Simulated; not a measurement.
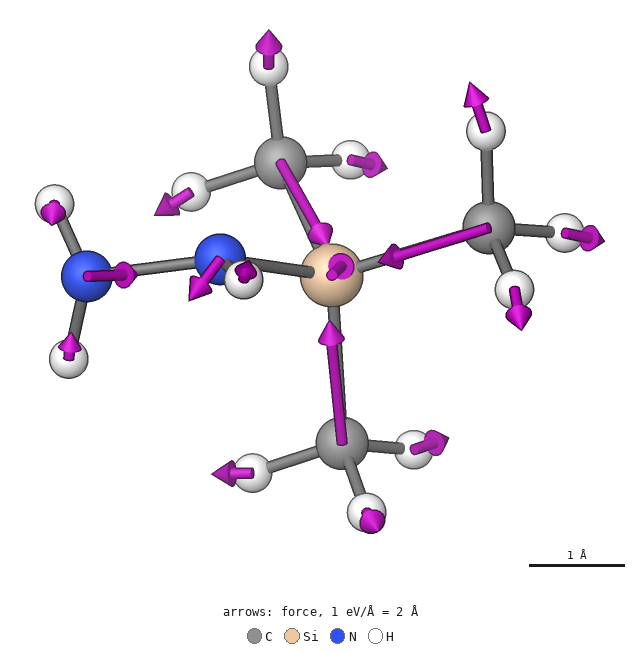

Starting geometry of C$_{3}$H$_{12}$N$_{2}$Si with the computed forces as purple arrows. Style: ball-and-stick. Shown face on.

The start comes from GFN2-xTB.

The calculation used RKS PBE0-D4/def2-TZVP.

The input:
```yaml
crystal:
  periodic: [false, false, false]
  atoms:
    - {symbol: C, position_ang: [-0.846370, -1.719610, 0.003350]}
    - {symbol: Si, position_ang: [0.222520, -0.131000, -0.044160]}
    - {symbol: C, position_ang: [2.065740, -0.569460, 0.047830]}
    - {symbol: C, position_ang: [-0.215250, 0.835170, -1.629360]}
    - {symbol: N, position_ang: [-0.059680, 0.949810, 1.285150]}
    - {symbol: N, position_ang: [-1.297820, 1.609690, 1.537140]}
    - {symbol: H, position_ang: [-1.908230, -1.489640, -0.037000]}
    - {symbol: H, position_ang: [-0.628600, -2.374370, -0.835080]}
    - {symbol: H, position_ang: [-0.671560, -2.287500, 0.913260]}
    - {symbol: H, position_ang: [2.687160, 0.316250, -0.022460]}
    - {symbol: H, position_ang: [2.341410, -1.232090, -0.765150]}
    - {symbol: H, position_ang: [2.310340, -1.072690, 0.977170]}
    - {symbol: H, position_ang: [0.329670, 1.772880, -1.681940]}
    - {symbol: H, position_ang: [-1.275730, 1.067150, -1.677220]}
    - {symbol: H, position_ang: [0.028190, 0.263260, -2.519320]}
    - {symbol: H, position_ang: [0.432540, 0.826270, 2.157970]}
    - {symbol: H, position_ang: [-1.442810, 2.289730, 0.795220]}
    - {symbol: H, position_ang: [-2.071520, 0.946170, 1.494610]}
basis:
  gaussian: {orbitals: def2-TZVP}
hamiltonian: {xc: pbe0, dispersion: d4}
relax: {f_tol: 0.005, max_steps: 150}
```

Command:
```bash
dft run in.yaml --threads 2 --pin off --events-out ev --progress --plain --max-ram 22528MiB --backend cuda --devices 0, --max-vram 18GiB
```

> Is this structure relaxed? If not, where do the atoms go?

It isn't relaxed: the largest force vector, on C1, is 0.74 eV/Å. The final displacements have little in common with the starting forces (cosine between the two patterns 0.15). After 10 accepted moves (11 points after the start) the energy has fallen by 1.50 kcal/mol. The largest force component goes from 0.68 to 0.0031 eV/Å. The line search rejected the trial step at point 4 of the run, counted from 0. The largest move after the best rigid fit is that of H16, 0.23 Å. By element the largest moves are H 0.23 Å, N 0.14 Å, C 0.08 Å, Si 0.04 Å. Among the contacts that change: C1–Si2 1.915 → 1.877 Å, Si2–C4 1.907 → 1.872 Å, Si2–C3 1.897 → 1.869 Å, N5–N6 1.425 → 1.410 Å. Bond angles that change, for instance: C4–Si2–N5 106.5° → 109.3°, C1–Si2–N5 114.0° → 111.6°, N5–N6–H17 107.7° → 109.9°. The run took about 21 s of wall time on a shared GPU.
